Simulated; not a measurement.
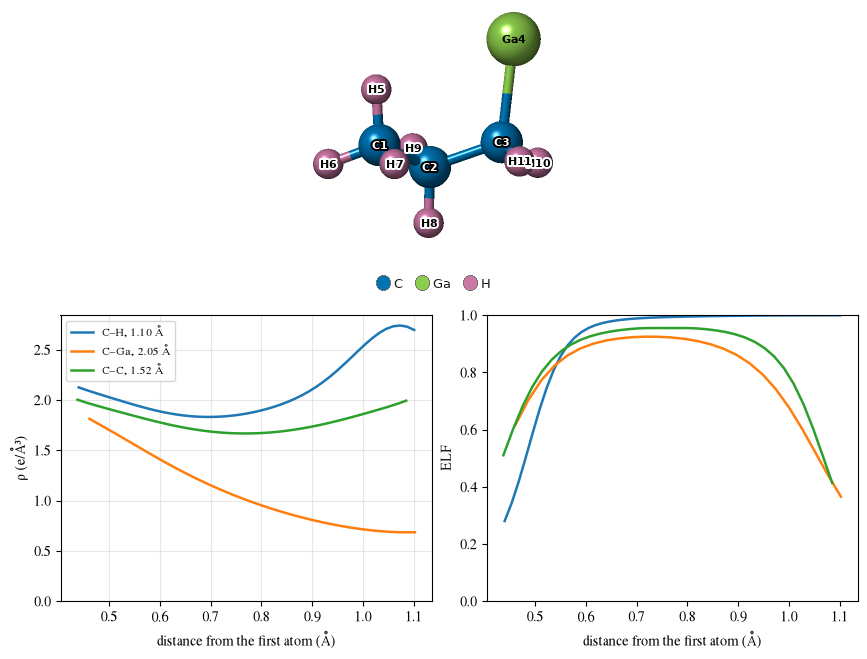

Figure. C3H7Ga. Electron density and ELF along straight lines between neighbouring atoms. The curves leave out the atomic cores. The structure is drawn too.

Geometry: PBE0-D4/def2-SVP.

All numbers below come from an electronic-structure code, isolated molecule in a Gaussian basis; Kohn-Sham density functional theory, functional PBE0.

```yaml
atoms:
  - { symbol: C, position_ang: [-0.3036, 0.2596, 0.8630] }
  - { symbol: C, position_ang: [-0.9985, -0.9566, 0.2648] }
  - { symbol: C, position_ang: [-0.6787, -1.1528, -1.2181] }
  - { symbol: Ga, position_ang: [-1.3463, 0.3414, -2.4543] }
  - { symbol: H, position_ang: [-0.6066, 1.1934, 0.3566] }
  - { symbol: H, position_ang: [-0.5316, 0.3820, 1.9332] }
  - { symbol: H, position_ang: [0.7912, 0.1797, 0.7626] }
  - { symbol: H, position_ang: [-0.7200, -1.8510, 0.8525] }
  - { symbol: H, position_ang: [-2.0906, -0.8526, 0.4064] }
  - { symbol: H, position_ang: [-1.1294, -2.0926, -1.5958] }
  - { symbol: H, position_ang: [0.4143, -1.2709, -1.3618] }
```

Compare the contacts.

C–H (1.10 Å): the density is about 2 e/Å³ at the midpoint; the ELF climbs to about 1 towards the hydrogen, as it does in any bond to H; an ordinary covalent bond to hydrogen.
C–Ga (2.05 Å): ρ is about 0.7 e/Å³ halfway; the ELF peaks at about 0.90 in the valence shell of C, 0.7 Å from its nucleus, and is about 0.60 at the midpoint.
C–C (1.52 Å): the density is about 1.7 e/Å³ at the midpoint; the ELF peaks at about 0.95 between the atoms; a shared electron pair.

Time and hardware: the run behind this (11 atoms in its input) took 4.5 s (wall time) on 2 threads of Intel Xeon 6975P-C (Granite Rapids). The command was `dft run input.yaml --threads 2 --pin off --max-ram 5220MiB --events-out events.jsonl --progress --plain --runs-dir runs`. The host was shared, so the time is rough. The program was a development build.
